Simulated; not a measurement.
BH$_{2}$OF: several calculations on one system

**1. Relaxation**

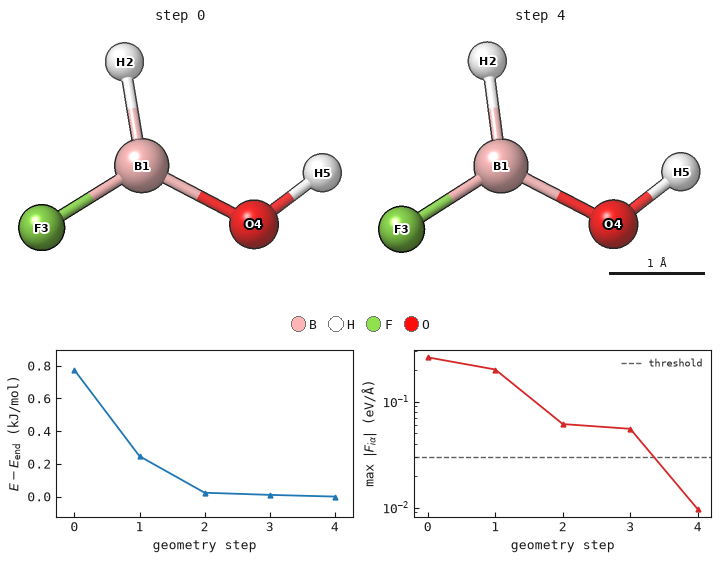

First and last geometry of a relaxation of BH2OF, with the history of the run. Style: ball-and-stick. Shown at a tilt.

The run was meant to prepare an end point of a later path (reaction) calculation, from a guessed geometry; whether the relaxed structure still is that end point isn't judged here.

These are results of RKS CAM-B3LYP/6-31G*, not measurements.

Input file:
```yaml
crystal:
  periodic: [false, false, false]
  atoms:
    - { symbol: B, position_ang: [0.215294, -0.087295, 0.134766] }
    - { symbol: H, position_ang: [0.134508, -0.06182, 1.319251] }
    - { symbol: F, position_ang: [1.407139, 0.146151, -0.379476] }
    - { symbol: O, position_ang: [-0.802585, -0.342426, -0.710738] }
    - { symbol: H, position_ang: [-1.639455, -0.50131, -0.256503] }
basis:
  gaussian: { orbitals: "6-31G*" }
hamiltonian:
  xc: cam_b3lyp
relax:
  f_tol: 0.03
  max_steps: 50
```

Launched with:
```bash
dft run input.yaml --threads 1 --pin off --max-ram 2048MiB --backend cpu --events-out ev --progress --plain --runs-dir out
```

### Read the history and describe the run.

It converged. Over 4 geometry steps the energy falls by 0.77 kJ/mol. The largest force component goes from 0.26 to 0.0096 eV/Å. The atom that moves furthest after the best rigid fit is H2 (0.032 Å). Largest moves by element: H 0.032 Å, F 0.019 Å, B 0.009 Å, O 0.007 Å. Among the contacts that change: B1–H2 1.188 → 1.196 Å. Bond angles that change, for instance: H2–B1–F3 116.5° → 119.2°, H2–B1–O4 125.3° → 123.3°. Cost: 7.1 s on 1 thread of Arm Neoverse V1 (shared host), peak memory 0.1 GiB.

```tsv
step	E − E(0), kJ/mol	largest force component, eV/Å
0	0.00	0.2614
1	-0.53	0.2007
2	-0.75	0.0614
3	-0.76	0.0553
4	-0.77	0.0096
```

**2. Relaxation**

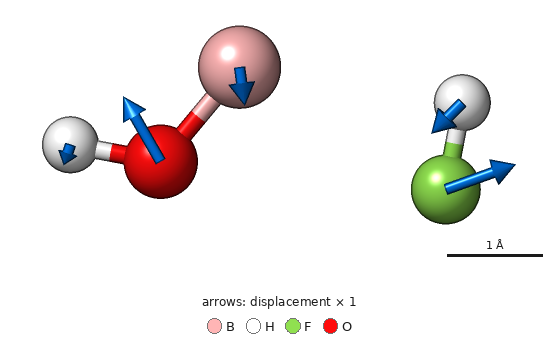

This is a relaxation of BH₂OF. The starting structure is drawn; blue arrows show the displacements, at their true length. The two geometries are superimposed by the best rigid fit.

The picture is a ball-and-stick view, seen face on.

The run was meant to prepare an end point of a later path (reaction) calculation, from a guessed geometry; whether the relaxed structure still is that end point isn't judged here.

Method: RKS CAM-B3LYP/6-31G*. (no spin polarisation; force threshold 0.03 eV/Å; at most 50 steps)

What happened in the run?

Answer. The energy falls by 0.222 eV in 16 accepted moves (21 points after the start). Largest force component: 0.35 eV/Å at the start, 0.011 eV/Å at the end. The line search rejected the trial steps at points 6, 9, 13, 14, 17 of the run, counted from 0. The forces were under the threshold at step 12 (counted from 0), but the run went on from there. The largest moves after the best rigid fit, 0.80 Å, are those of F and O atoms. By element the largest moves are O 0.80 Å, F 0.79 Å, H 0.47 Å, B 0.41 Å. Near-neighbour distances that change, for instance: F–H 0.932 → 0.952 Å, B–O 1.302 → 1.290 Å. Among the angles between lasting bonds that change: B–O–H 119.5° → 126.2°. The run took 25 s on 1 thread of Arm Neoverse V1, with other jobs on the host, peak memory 0.1 GiB.

Limits of the set-up: the start holds two separate molecules, 2.4 Å apart at their closest, whose relative position is a soft coordinate and is computed without a dispersion correction.

**3. Path**

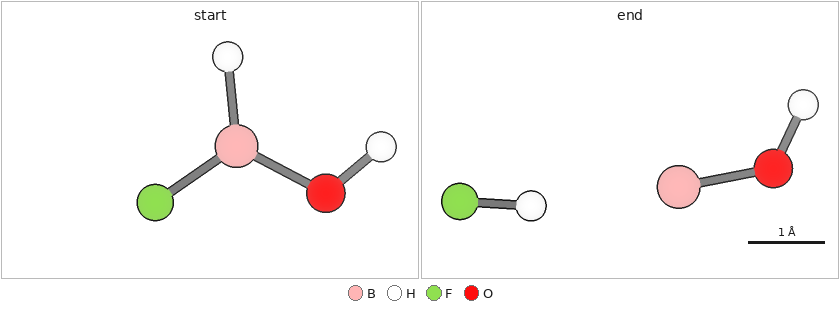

The two relaxed end points of a path for BH$_{2}$OF. A ball-and-stick model, seen face on.

Level of theory: RKS CAM-B3LYP/6-31G*.

Run with 9 movable images; climbing image; force threshold 0.05 eV/Å; iteration limit 60.

Start:
```xyz
5

B     0.2239   -0.0876    0.1334
H     0.1030   -0.0664    1.3234
F     1.4122    0.1460   -0.3979
O    -0.7971   -0.3397   -0.7090
H    -1.6271   -0.4990   -0.2425
```

End:
```xyz
5

B    -0.5285   -0.2474    0.1880
H     1.3823    0.1766    0.5392
F     2.3131    0.3762    0.5214
O    -1.7499   -0.5218   -0.1229
H    -2.1021   -0.6303   -1.0184
```

What barrier does the band find between them, and by what path?

The highest point, image 4, lies 112.6 kcal/mol above the start and 11.1 kcal/mol above the end; the end is at +101.5 kcal/mol relative to the start. Breaking: B1–F3 (1.32 → 1.88 at the top → 2.93 Å), B1–H2 (1.20 → 1.39 at the top → 1.99 Å). Forming: H2–F3 (2.17 → 1.12 at the top → 0.95 Å). The band converged in 17 iterations. The largest component of the band force went from 24 to 0.026 eV/Å. The climbing image converged on the top of the path. Its vibrational analysis gives one imaginary mode (1032i cm⁻¹), as a transition state must have.

Energies of the converged images:

| image | path (Å) | E (kcal/mol) |
| --- | --- | --- |
| 0 | 0.00 | 0.0 |
| 1 | 0.36 | 5.8 |
| 2 | 0.72 | 32.6 |
| 3 | 1.08 | 86.8 |
| 4 | 1.44 | 112.6 |
| 5 | 1.83 | 106.3 |
| 6 | 2.22 | 103.5 |
| 7 | 2.61 | 102.6 |
| 8 | 3.00 | 102.1 |
| 9 | 3.38 | 101.6 |
| 10 | 3.77 | 101.5 |

The geometry at the top of the path:

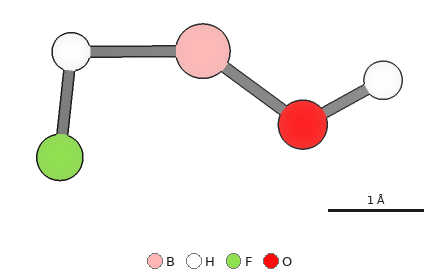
